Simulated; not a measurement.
# Be_C in C: formation energy and charge states

Be on a C site (Be_C) in C (Fd3̄m), in a supercell of 128 atoms, by PBEsol. Formation energies are given with chemical potentials of the pure elements. The solid line is the lowest formation energy, dotted lines continue each charge state, and the slope is the charge.

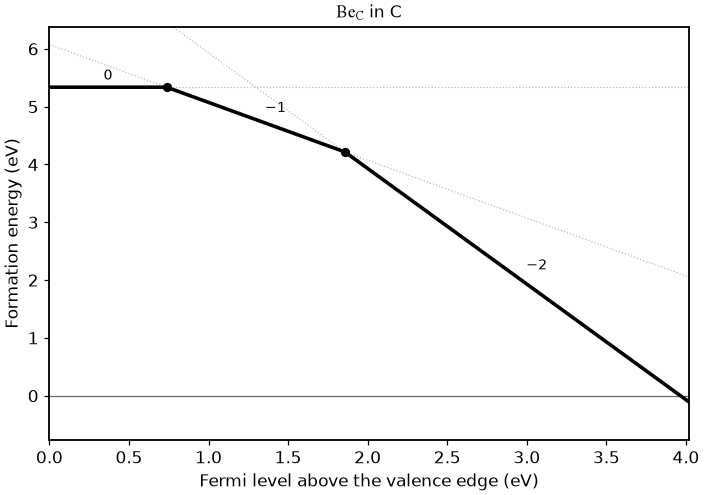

From the valence edge to the conduction edge the lowest charge state goes 0 → −1 → −2. The transition levels are ε(0/−1) = 0.74 eV and ε(−1/−2) = 1.86 eV above the valence edge. The formation energy is negative above about 4.0 eV; the crystal would take up the defect until the Fermi level leaves that range.

Charge states from +1 to −2 were run. In charge state +1 carriers would sit in a band of the host, so it is left out. The corrections for finite cell size reach 1.58 eV. PBEsol gives a gap of 4.02 eV, probably less than the measured one, and it can misplace deep levels by an eV or more. Be is taken from the pure element. If one of its compounds is more stable under these conditions, the defect costs more, by the same amount in every charge state.

Values given without a source come from calculations.

Measured cost of this study's runs, whether or not they are used above, all on 4 threads of Intel Xeon Platinum 8259CL at 2.50GHz (Skylake/Cascade Lake), shared host:

| run | level | formula | atoms | charge | k-mesh | cutoff | runs | wall time |
| --- | --- | --- | --- | --- | --- | --- | --- | --- |
| relaxation of atoms | PBEsol | BeC127 | 128 | -2 | 1×1×1 | 420 eV | 1 | 67 s |
| relaxation of atoms | PBEsol, spin-polarised | BeC127 | 128 | -1 | 1×1×1 | 420 eV | 1 | 4.6 min |
| relaxation of atoms | PBEsol | BeC127 | 128 | 0 | 1×1×1 | 420 eV | 1 | 3.4 min |
| relaxation of atoms | PBEsol, spin-polarised | BeC127 | 128 | 0 | 1×1×1 | 420 eV | 1 | 2.6 min |
| relaxation of atoms | PBEsol, spin-polarised | BeC127 | 128 | +1 | 1×1×1 | 420 eV | 2 | 3.1 to 5.6 min each |
| relaxation of atoms and bands | PBEsol | C | 2 | 0 | 4×4×4 | 420 eV | 1 | 0.98 s |
| SCF, from a saved state | PBEsol | BeC127 | 128 | -2 | 2×2×2 | 420 eV | 1 | 91 s |
| SCF, from a saved state | PBEsol | BeC127 | 128 | 0 | 2×2×2 | 420 eV | 5 | 67 s to 1.8 min each |
| SCF and fields at the nuclei, from a saved state | PBEsol, spin-polarised | BeC127 | 128 | -1 | 2×2×2 | 420 eV | 1 | 3.5 min |
| SCF and fields at the nuclei, from a saved state | PBEsol, spin-polarised | BeC127 | 128 | 0 | 2×2×2 | 420 eV | 1 | 4.1 min |
| SCF and fields at the nuclei, from a saved state | PBEsol, spin-polarised | BeC127 | 128 | +1 | 2×2×2 | 420 eV | 2 | 3.7 to 3.9 min each |
| SCF and bands | PBEsol | C | 2 | 0 | 8×8×8 | 420 eV | 1 | 1.1 s |
| place-levels (post-processing) | PBEsol | BeC127 | 128 | 0 | – | – | 1 | 1.9 s |

Each time is that of one step. Some steps read the files of earlier runs, which need not all be listed here.
